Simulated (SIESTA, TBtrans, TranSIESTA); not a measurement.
# 7 atomic layers of AlAs(001), As-terminated, between Pt(100) leads (relaxed at zero bias, lead layers held): electron transport, part 2 of 4

A study of how the conductance of 7 atomic layers of AlAs(001), As-terminated, between Pt(100) leads (relaxed at zero bias, lead layers held) changes with the level of theory. The current runs along the third cell vector; the first and last atoms are layers of the leads.

SIESTA 5.4.2, TranSIESTA 5.4.2 and TBtrans 5.4.2; PBE, numerical atomic orbitals (DZP), PseudoDojo norm-conserving files converted to PSML; other levels are named step by step (the session's first sound run).

So far. Step 2 (Relaxing the channel): The path lists 6 of the run's 7 geometries; the energy of the last one is missing from the table. From the first geometry to the last the energy changes by -0.249 eV. Step 3 (One principal layer of the lead): SIESTA lists orbital radii in bohr. The longest on the lead's atoms, 6.39 bohr, is 3.38 Å, so two such orbitals overlap up to 6.77 Å; the nearest atoms of layers two apart are 10.12 Å apart.

## 4. The junction at zero bias

This step: PBE, numerical atomic orbitals (DZP), PseudoDojo norm-conserving files converted to PSML; open system by non-equilibrium Green functions (TranSIESTA 5.4.2).

System of this step: 7 atomic layers of AlAs(001), As-terminated, between Pt(100) leads as built, then relaxed. The cell holds 33 atoms: 26 Pt, 4 As and 3 Al. Cell: a = 3.970 Å, b = 3.970 Å, c = 36.022 Å, α = 90.0°, β = 90.0°, γ = 90.0°. Regions: left electrode layer, 8 atoms (8 Pt); scattering region, 17 atoms (10 Pt, 4 As and 3 Al); right electrode layer, 8 atoms (8 Pt). The structure's axis is c.

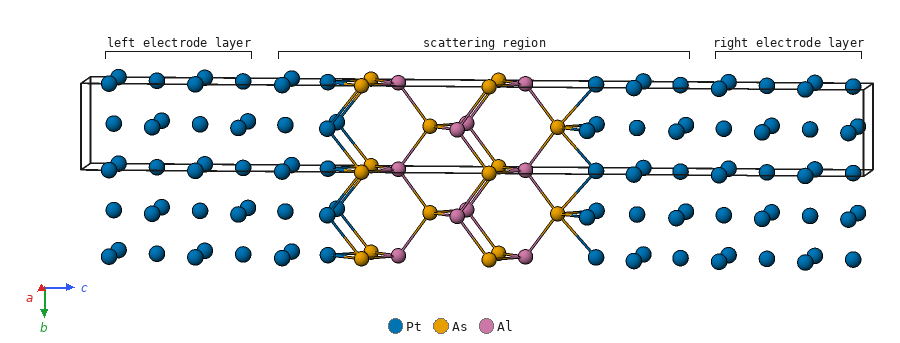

The cell of this step (platinum blue, arsenic orange, aluminium pink). 1×2×1 cells are drawn. Some periodic images of atoms are drawn too.

The scattering region is made self-consistent with the leads attached; the density comes from a contour in the complex plane, and the charge is free to flow in or out.

Contents of DEV.fdf:

```
SystemLabel DEV
NumberOfAtoms 33
NumberOfSpecies 3
%block ChemicalSpeciesLabel
  1 78 Pt
  2 33 As
  3 13 Al
%endblock ChemicalSpeciesLabel
LatticeConstant 1.0 Ang
%block LatticeVectors
  3.970000 0.000000 0.000000
  0.000000 3.970000 0.000000
  0.000000 0.000000 36.021631
%endblock LatticeVectors
AtomicCoordinatesFormat Ang
%block AtomicCoordinatesAndAtomicSpecies
  0.000000 0.000000 0.992500 1
  1.985000 1.985000 0.992500 1
  1.985000 0.000000 2.977500 1
  0.000000 1.985000 2.977500 1
  0.000000 0.000000 4.962500 1
  1.985000 1.985000 4.962500 1
  1.985000 0.000000 6.947500 1
  0.000000 1.985000 6.947500 1
  0.000000 -0.000000 8.962629 1
  1.985000 1.985000 8.891294 1
  1.985000 -0.000000 10.849076 1
  0.000000 1.985000 11.039874 1
  0.000000 -0.000000 12.613315 2
  1.985000 0.000000 14.092513 3
  1.985000 1.985000 15.547355 2
  -0.000000 1.985000 17.018196 3
  -0.000000 0.000000 18.488930 2
  1.985000 -0.000000 19.944064 3
  1.985000 1.985000 21.424684 2
  1.985000 -0.000000 23.190925 1
  -0.000000 1.985000 22.997208 1
  0.000000 0.000000 25.149768 1
  1.985000 1.985000 25.078226 1
  1.985000 -0.000000 27.080529 1
  0.000000 1.985000 27.111269 1
  0.000000 0.000000 29.074131 1
  1.985000 1.985000 29.074131 1
  1.985000 0.000000 31.059131 1
  0.000000 1.985000 31.059131 1
  0.000000 0.000000 33.044131 1
  1.985000 1.985000 33.044131 1
  1.985000 0.000000 35.029131 1
  0.000000 1.985000 35.029131 1
%endblock AtomicCoordinatesAndAtomicSpecies
XC.Functional GGA
XC.Authors PBE
PAO.BasisSize DZP
PAO.EnergyShift 0.01 Ry
PAO.SplitNorm 0.15
Mesh.Cutoff 300 Ry
ElectronicTemperature 300 K
Spin non-polarized
MaxSCFIterations 200
SCF.MustConverge true
SCF.DM.Tolerance 0.002
SCF.H.Tolerance 0.03 eV
TS.SCF.DM.Tolerance 0.0001
TS.SCF.H.Tolerance 2.205e-04 Ry
SCF.Mixer.Method Pulay
SCF.Mixer.Weight 0.05
SCF.Mixer.History 10
WriteMullikenPop 1
%block kgrid.MonkhorstPack
  8 0 0 0.0
  0 8 0 0.0
  0 0 2 0.0
%endblock kgrid.MonkhorstPack
%block TS.Elecs
  Left
  Right
%endblock TS.Elecs
%block TS.Elec.Left
  HS ELEC.TSHS
  DM-init bulk
  chemical-potential Left
  semi-inf-direction -A3
  electrode-position 1
  bulk true
  Eta 0.0001 eV
  Out-of-core true
  tbt.Out-of-core false
%endblock TS.Elec.Left
%block TS.Elec.Right
  HS ELEC.TSHS
  DM-init bulk
  chemical-potential Right
  semi-inf-direction +A3
  electrode-position end -1
  bulk true
  Eta 0.0001 eV
  Out-of-core true
  tbt.Out-of-core false
%endblock TS.Elec.Right
%block TS.ChemPots
  Left
  Right
%endblock TS.ChemPots
%block TS.ChemPot.Left
  mu V/2
  contour.eq
    begin
      C-Left
      T-Left
    end
%endblock TS.ChemPot.Left
%block TS.Contour.C-Left
  part circle
  from -120.0 eV + V/2 to -10 kT + V/2
  points 40
  method g-legendre
%endblock TS.Contour.C-Left
%block TS.Contour.T-Left
  part tail
  from prev to inf
  points 10
  method g-fermi
%endblock TS.Contour.T-Left
%block TS.ChemPot.Right
  mu -V/2
  contour.eq
    begin
      C-Right
      T-Right
    end
%endblock TS.ChemPot.Right
%block TS.Contour.C-Right
  part circle
  from -120.0 eV - V/2 to -10 kT - V/2
  points 40
  method g-legendre
%endblock TS.Contour.C-Right
%block TS.Contour.T-Right
  part tail
  from prev to inf
  points 10
  method g-fermi
%endblock TS.Contour.T-Right
TS.Elecs.Neglect.Principal true
TS.Contours.Eq.Pole 2.5 eV
%block TS.Contours.nEq
  neq
%endblock TS.Contours.nEq
%block TS.Contour.nEq.neq
  part line
  from -|V|/2 - 5 kT to |V|/2 + 5 kT
  delta 0.02 eV
  method mid-rule
%endblock TS.Contour.nEq.neq
Diag.ParallelOverK true
SaveElectrostaticPotential true
DM.UseSaveDM true
SolutionMethod transiesta
TS.Voltage 0 eV
TS.SCF.dQ.Converge false
TS.Contours.nEq.Eta 0.005 eV
```

Started as:

```console
OMP_NUM_THREADS=1 mpirun -n 4 siesta DEV.fdf > dzp.scf0.out
```

The log of the run:

```text
[set-up: chosen lines alone; mixer, timer, moment and ruler lines and repeats of a warning are left out throughout]
                           *  WELCOME TO SIESTA  *
reinit: Reading from file DEV.fdf
reinit: System Label: DEV
Semicore shell(s) with  8 electrons included in the valence for Pt
Semicore shell(s) with 10 electrons included in the valence for As
# WARNING: This information might be incomplete!
siesta: System type = bulk
initatomlists: Number of atoms, orbitals, and projectors:     33   605   958
redata: Spin configuration                          = none
redata: Mesh Cutoff                                 =   300.0000 Ry
redata: Max. number of SCF Iter                     =      200
Total number of electrons:   537.000000
siesta: k-grid: Number of k-points = 77
Electrode: Left has very few k-points in the semi-infinite direction, at least 20 is recommended.
ts: Voltage                                         =    0.0000 Volts
ts: Electronic temperature                          =  300.000000 K
ts: Solution method                                 =    BTD
ts:           >> Electrodes <<
ts: >> Left
ts:   Semi-infinite direction for electrode         = negative wrt. E3
ts:   Chemical shift                                =    0.000000 eV
ts:   Electronic temperature                        =  300.000000 K
ts:   Bulk H, S in electrode region                 =    T
ts: >> Right
ts:   Semi-infinite direction for electrode         = positive wrt. E3
ts:   Chemical shift                                =    0.000000 eV
ts:   Electronic temperature                        =  300.000000 K
ts:   Bulk H, S in electrode region                 =    T
ts:            >> Residual contour <<
ts:    Number of poles                              =   16
ts:          >> Equilibrium contour <<
 Left principal cell is perfect!
 Right principal cell is perfect!
Attempting to read DM, EDM from TSDE file... Failed...
Attempting to read DM from file... Failed...
transiesta: Initialization run using siesta
InitMesh: MESH = 48 x 48 x 384 = 884736
InitMesh: Mesh cutoff (required, used) =   300.000   314.078 Ry
[...]
iscf     Eharris(eV)        E_KS(eV)     FreeEng(eV)     dDmax    Ef(eV) dHmax(eV)
   scf:    1   -95499.806113  -101232.954636  -101233.051482  1.014564  0.154261652.654294
   scf:    2   157917.740361   -25503.134963   -25503.156048 26.137504 13.932021**********
   scf:    3  -123626.605569  -101091.223031  -101091.284538 26.222104  0.133083661.847684
   scf:    4  -104130.643827  -104040.606161  -104040.697005  0.395550  0.120816 43.771837
   scf:    5  -103673.996539  -103933.261042  -103933.356905  0.150190 -0.042109111.931470
   scf:    6  -104070.923382  -104050.470241  -104050.561354  0.105095 -0.132594 43.619193
   scf:    7  -103957.692183  -104039.756160  -104039.858890  0.201793 -0.931622 54.895507
   scf:    8  -104084.674910  -104075.652067  -104075.754552  0.103788 -1.164114 16.335944
   scf:    9  -103556.723770  -103919.965974  -103920.073459  0.281315 -1.931430148.139320
   scf:   10  -104116.172805  -104034.281942  -104034.389462  0.060832 -2.088802 87.209169
   scf:   11  -103848.701607  -104043.139128  -104043.254985  0.138893 -2.579631 73.271554
   scf:   12  -103835.470887  -104042.590073  -104042.701520  0.156237 -2.464857 78.567655
   scf:   13  -104100.764498  -104094.899353  -104095.013460  0.113358 -2.655104  5.425619
   scf:   14  -104093.999732  -104095.062960  -104095.177947  0.018353 -2.699413  5.610066
   scf:   15  -104094.715987  -104095.083774  -104095.198667  0.010389 -2.699632  5.970475
   scf:   16  -104095.313001  -104095.389174  -104095.504780  0.012309 -2.737261  1.674958
   scf:   17  -104095.428770  -104095.417983  -104095.533745  0.003067 -2.728283  1.892727
   scf:   18  -104095.448726  -104095.441754  -104095.557642  0.001879 -2.731263  0.459605
   scf:   19  -104095.434235  -104095.439684  -104095.555630  0.001372 -2.729065  1.008544
   scf:   20  -104095.445342  -104095.443518  -104095.559762  0.001750 -2.739165  0.542484
   scf:   21  -104095.436084  -104095.442482  -104095.559068  0.001924 -2.751335  0.517390
   scf:   22  -104095.444819  -104095.444646  -104095.561299  0.000865 -2.749747  0.142826
   scf:   23  -104095.445431  -104095.445241  -104095.562257  0.001910 -2.749171  0.033790
   scf:   24  -104095.445167  -104095.445217  -104095.562268  0.000215 -2.749384  0.066430
[... further lines left out ...]
ts-q:   247.710   142.615     1.309   142.615     1.350 -0.153E-01
ts-scf:   17  -123724.724994  -123724.516222  -123724.516222  0.010031 -2.751662  0.981452
ts-q:   247.712   142.615     1.299   142.615     1.364 -0.104E-01
ts-scf:   18  -123724.810244  -123724.668379  -123724.668379  0.002329 -2.751662  0.237365
ts-q:   247.713   142.615     1.300   142.615     1.367 -0.524E-02
ts-scf:   19  -123724.983967  -123724.825692  -123724.825692  0.000586 -2.751662  0.142162
ts-q:   247.714   142.615     1.304   142.615     1.373  0.486E-02
ts-scf:   20  -123725.641923  -123725.233042  -123725.233042  0.002659 -2.751662  0.054068
ts-q:   247.712   142.615     1.304   142.615     1.369 -0.183E-03
ts-scf:   21  -123725.155031  -123725.194867  -123725.194867  0.001255 -2.751662  0.133418
ts-q:   247.713   142.615     1.304   142.615     1.372  0.438E-02
ts-scf:   22  -123725.407995  -123725.301135  -123725.301135  0.000818 -2.751662  0.026462
ts-q:   247.713   142.615     1.304   142.615     1.372  0.326E-02
ts-scf:   23  -123725.299378  -123725.300387  -123725.300387  0.000313 -2.751662  0.020511
ts-q:   247.713   142.615     1.304   142.615     1.372  0.329E-02
ts-scf:   24  -123725.255472  -123725.277928  -123725.277928  0.000272 -2.751662  0.018076
ts-q:   247.713   142.615     1.304   142.615     1.372  0.322E-02
ts-scf:   25  -123725.301160  -123725.289553  -123725.289553  0.000434 -2.751662  0.007985
ts-q:   247.713   142.615     1.304   142.615     1.372  0.292E-02
ts-scf:   26  -123725.238937  -123725.264279  -123725.264279  0.000277 -2.751662  0.005756
ts-q:   247.713   142.615     1.304   142.615     1.372  0.275E-02
ts-scf:   27  -123725.199144  -123725.231731  -123725.231731  0.000133 -2.751662  0.003529
ts-q:   247.713   142.615     1.303   142.615     1.372  0.264E-02
ts-scf:   28  -123725.218190  -123725.224973  -123725.224973  0.000063 -2.751662  0.001759
SCF Convergence by DM+H criterion
max |DM_out - DM_in|         :     0.0000629530
max |H_out - H_in|      (eV) :     0.0017589788
     Q(TS) - Q(dev)          :     0.0026377666
SCF cycle converged after 28 iterations
[...]
siesta: E_KS(eV) =          -104094.9617
[...]
Max    2.204738    constrained
[...]
Max    2.204738    constrained
[...]
transiesta: Charge distribution, target =    537.00000
Total charge                  [Q]  :    537.00264
Device                        [D]  :    247.71267
Left                          [E1] :   142.61487
Left                 / device [C1] :     1.30347
Right                         [E2] :   142.61487
Right                / device [C2] :     1.37162
Other                         [O]  :      1.38513
Excess charge                [dQ]  :  2.63777E-03
[...]
siesta: Final energy (eV):
siesta:  Band Struct. =  -17294.228248
siesta:       Kinetic =   34716.385993
siesta:       Hartree =  143220.522917
siesta:         Edftu =       0.000000
siesta:       Eso     =       0.000000
siesta:    Ext. field =       0.000000
siesta:         Exch. =  -18316.216970
siesta:         Corr. =   -1163.944131
siesta:     Bulk bias =       0.000000
siesta:   Exch.-corr. =  -19480.161100
siesta:  Ion-electron = -324568.473398
siesta:       Ion-ion =   62016.763868
siesta:       Ekinion =       0.000000
siesta: D3 dispersion =       0.000000
siesta:         Total = -104094.961720
ts:         E-dN  =       0.000000
ts:     Band Stru =   -7758.712831
ts:       Kinetic =   18533.115589
ts:      Ion-elec = -328015.466247
ts:         Total = -123725.224973
siesta:         Fermi =      -2.751662
[...]
WARNING: BASIS_ENTHALPY and BASIS_HARRIS_ENTHALPY files are deprecated. They will be removed in future releases.
[...]
Job completed
Job completed
```

Run time: 20 min. Hardware: 4 MPI ranks of Arm Neoverse V1, shared host; peak memory 1.5 GiB.

This step gave:

```
orbitals                         : 605
excess charge of the open region : 0.00264 e
```

The open region is not held to a fixed charge; it ends 0.0026 electron over neutrality, which is small.

## 5. Transmission at zero bias

This step: PBE, numerical atomic orbitals (DZP), PseudoDojo norm-conserving files converted to PSML; open system by non-equilibrium Green functions (TBtrans 5.4.2).

T(E) comes from the Green function of the saved Hamiltonian with both leads attached, energy by energy.

Contents of TBT.fdf:

```
TS.Voltage 0 eV
%block TBT.k
  14 0 0 0.0
  0 14 0 0.0
  0 0 1 0.0
%endblock TBT.k
%block TBT.Contour.line
  from -0.62 eV to 0.62 eV
  delta 0.04 eV
  method mid-rule
%endblock TBT.Contour.line
TBT.T.Bulk true
TBT.DOS.Gf true
TBT.T.Eig 0
TBT.Elecs.Eta 0.0001 eV
%include DEV.fdf
```

Started as:

```console
OMP_NUM_THREADS=1 mpirun -n 4 tbtrans TBT.fdf > dzp.tbt0.out
```

The log of the run:

```text
[set-up: chosen lines alone; mixer, timer, moment and ruler lines and repeats of a warning are left out throughout]
                           *  WELCOME TO TBtrans  *
reinit: Reading from file TBT.fdf
reinit: System Label: DEV
tbt: Number of transport k-points = 100
tbt: Electronic temperature (reference)             =  300.0000 K
tbt: No applied bias
tbt:           >> Electrodes <<
tbt: >> Left
tbt:   Chemical shift                               =    0.000000 eV
tbt:   Electronic temperature                       =  300.000000 K
tbt:   Electrode self-energy imaginary Eta          =  0.1000E-03 eV
tbt: >> Right
tbt:   Chemical shift                               =    0.000000 eV
tbt:   Electronic temperature                       =  300.000000 K
tbt:   Electrode self-energy imaginary Eta          =  0.1000E-03 eV
ts:              >> TBtrans contour <<
 Left principal cell is perfect!
 Right principal cell is perfect!
Region (17): [A]-device
  [ 9 -- 25 ]
  [ 1 -- 8 ]
  [ 9 -- 14 ]
  [ 26 -- 33 ]
  [ 19 -- 25 ]
Region (3): [TRI] device region
tbt: [memory] sum of electrode and sparse: 13.488 MB
tbt: Estimated file size of DEV.TBT.nc: 7.200 MB
[...]
Currents (ensure entire Fermi function window):
Left -> Right, V [V] / I [A]:  0.00000     V /  0.00000     A
Left -> Right, V [V] / P [W]:  0.00000     V /  0.00000     W
```

It took 5.3 min on 4 MPI ranks; peak memory 0.23 GiB.

This step gave:

```
transmission at the Fermi level : 0.1061
open channels of the lead       : 4.118
conductance                     : 0.1052 G₀
conductance per area            : 5.17e13 S/m²
```

One spin. The transmission by energy, zero at the Fermi level:

```
energy (eV)  transmission
     -0.600        0.0557
     -0.480        0.0664
     -0.320         0.130
     -0.200         0.141
     -0.080        0.0983
     -0.040         0.112
      0.000         0.106
      0.080         0.109
      0.200         0.132
      0.240         0.146
      0.320         0.141
      0.480         0.110
      0.560         0.112
      0.600         0.103
```

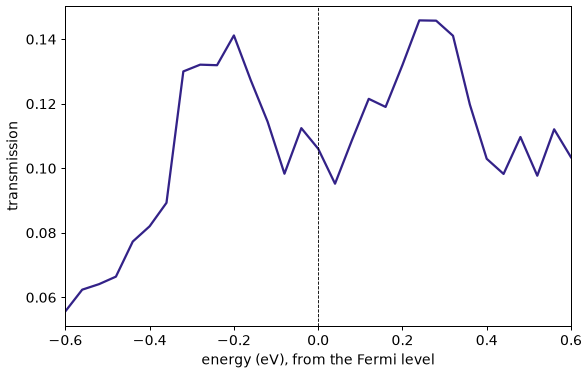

Transmission, plotted against energy.

At the mean Fermi level; k in fractions of b1, b2. Transmission by k, the first 40 of 100 rows:

```
      k1       k2    weight         t
 -0.4286        0    0.0102    0.1228
 -0.3571        0    0.0102    0.1086
 -0.2857        0    0.0102     0.118
 -0.2143        0    0.0102    0.1794
 -0.1429        0    0.0102    0.2704
-0.07143        0    0.0102    0.2065
       0        0  0.005102    0.2154
     0.5        0  0.005102    0.1274
 -0.4286  0.07143    0.0102    0.1811
 -0.3571  0.07143    0.0102    0.1157
 -0.2857  0.07143    0.0102    0.0737
 -0.2143  0.07143    0.0102    0.2501
 -0.1429  0.07143    0.0102    0.3215
-0.07143  0.07143    0.0102   0.08711
       0  0.07143    0.0102     0.194
 0.07143  0.07143    0.0102   0.08711
  0.1429  0.07143    0.0102    0.3215
  0.2143  0.07143    0.0102    0.2501
  0.2857  0.07143    0.0102    0.0737
  0.3571  0.07143    0.0102    0.1157
  0.4286  0.07143    0.0102    0.1811
     0.5  0.07143    0.0102    0.2076
 -0.4286   0.1429    0.0102   0.07307
 -0.3571   0.1429    0.0102   0.04217
 -0.2857   0.1429    0.0102   0.03063
 -0.2143   0.1429    0.0102   0.07679
 -0.1429   0.1429    0.0102    0.5925
-0.07143   0.1429    0.0102    0.4222
       0   0.1429    0.0102    0.2556
 0.07143   0.1429    0.0102    0.4222
  0.1429   0.1429    0.0102    0.5925
  0.2143   0.1429    0.0102   0.07679
  0.2857   0.1429    0.0102   0.03063
  0.3571   0.1429    0.0102   0.04217
  0.4286   0.1429    0.0102   0.07307
     0.5   0.1429    0.0102    0.1024
 -0.4286   0.2143    0.0102   1.03e-4
 -0.3571   0.2143    0.0102  0.008788
 -0.2857   0.2143    0.0102   0.02448
 -0.2143   0.2143    0.0102   0.04402
```

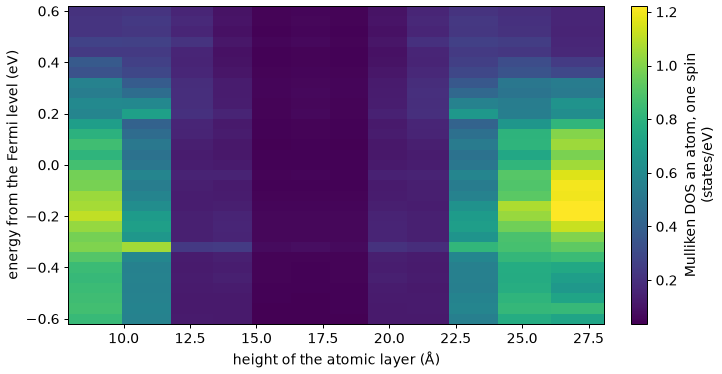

Mulliken DOS an atom, one spin over height of the atomic layer and energy from the Fermi level.

One spin. Open channels of the lead against energy, zero at the Fermi level:

```
energy (eV)  open channels of the lead
     -0.600                       4.26
     -0.520                       4.26
     -0.440                       4.26
     -0.400                       4.26
     -0.320                       4.53
     -0.240                       4.79
     -0.160                       4.99
     -0.120                       4.89
     -0.040                       4.44
      0.000                       4.12
      0.040                       3.74
      0.120                       3.07
      0.160                       2.80
      0.240                       2.45
      0.320                       2.37
      0.400                       1.86
      0.440                       1.87
      0.520                       1.58
      0.600                       1.62
```

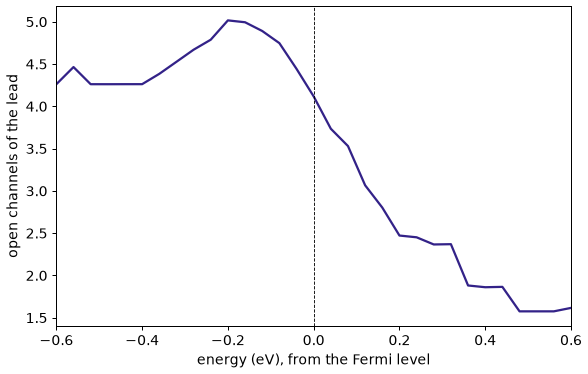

Open channels of the lead against energy.

One spin; device region. The density of states, device by energy, zero at the Fermi level; read off at these points:

```
energy (eV)  density of states, device (states/eV)
     -0.600                                   7.46
     -0.480                                   7.40
     -0.320                                   10.4
     -0.200                                   10.5
     -0.080                                   8.95
      0.000                                   8.13
      0.080                                   8.13
      0.200                                   7.06
      0.320                                   5.45
      0.480                                   3.20
      0.600                                   2.61
```

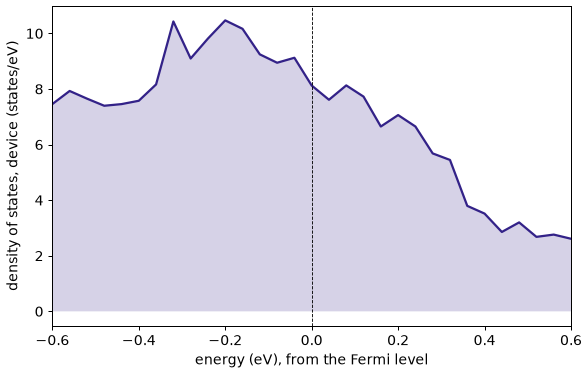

Density of states, device, plotted against energy.

The conductance is 0.105 G0. By hand: With G0 = 2e²/h = 77.48 µS, G = 0.105 × 77.48 µS = 8.15 µS, a resistance of 123 kΩ a cell. Per area that is a resistance of 0.0193 Ω µm².

## 6. Self-consistent junction, 0 V, case periodic cell

This step: PBE, numerical atomic orbitals (DZP), PseudoDojo norm-conserving files converted to PSML; periodic run of the junction (SIESTA 5.4.2).

Changed here: periodic cell. A periodic run needs no contour and no self-energies in its cycle; at zero bias it agrees with the open one where the leads screen well.

DEV.fdf: that of step 4 with these lines changed.

```diff
@@ -60,6 +60,4 @@
 SCF.MustConverge true
-SCF.DM.Tolerance 0.002
-SCF.H.Tolerance 0.03 eV
-TS.SCF.DM.Tolerance 0.0001
-TS.SCF.H.Tolerance 2.205e-04 Ry
+SCF.DM.Tolerance 0.0001
+SCF.H.Tolerance 0.001 eV
 SCF.Mixer.Method Pulay
@@ -157,5 +155,3 @@
 DM.UseSaveDM true
-SolutionMethod transiesta
-TS.Voltage 0 eV
-TS.SCF.dQ.Converge false
-TS.Contours.nEq.Eta 0.005 eV
+SolutionMethod diagon
+TS.HS.Save true
```

Started as:

```console
OMP_NUM_THREADS=1 mpirun -n 4 siesta DEV.fdf > periodic.scf0.out
```

The log of the run:

```text
[...]
initatomlists: Number of atoms, orbitals, and projectors:     33   605   958
siesta: k-grid: Number of k-points = 77
Attempting to read DM from file... Failed...
InitMesh: MESH = 48 x 48 x 384 = 884736
[...]
iscf     Eharris(eV)        E_KS(eV)     FreeEng(eV)     dDmax    Ef(eV) dHmax(eV)
[...]
scf:   34  -104095.445144  -104095.445143  -104095.562392  0.000037 -2.527632  0.002147
   scf:   35  -104095.445137  -104095.445140  -104095.562393  0.000040 -2.527734  0.002084
   scf:   36  -104095.445138  -104095.445139  -104095.562393  0.000017 -2.527748  0.001429
   scf:   37  -104095.445125  -104095.445132  -104095.562393  0.000029 -2.527830  0.000888
[...]
SCF Convergence by DM+H criterion
max |DM_out - DM_in|         :     0.0000288733
max |H_out - H_in|      (eV) :     0.0008881744
SCF cycle converged after 37 iterations
siesta:         Total = -104095.445132
siesta:         Fermi =      -2.527830
Job completed
```

The job ended after 12 min (4 MPI ranks; peak memory 1.5 GiB).

Counted from each run's Fermi level, the end layer's on-site energies lie 0.0012 eV from those of the bulk electrode, a small step on average.

[end of part 2 of 4]

[Logs are printed without paths, hosts, clocks, repeated set-up lines and the standing remarks that a program may print on its own settings, such as how far it seeks lower states.]

[Hosts, paths, dates, database ids (printed as entryN), source tags and the programs' standing remarks are cut or masked in the printed files.]

[The hand estimate by Mott's formula is printed only where it lies within 25 % of the full integral.]
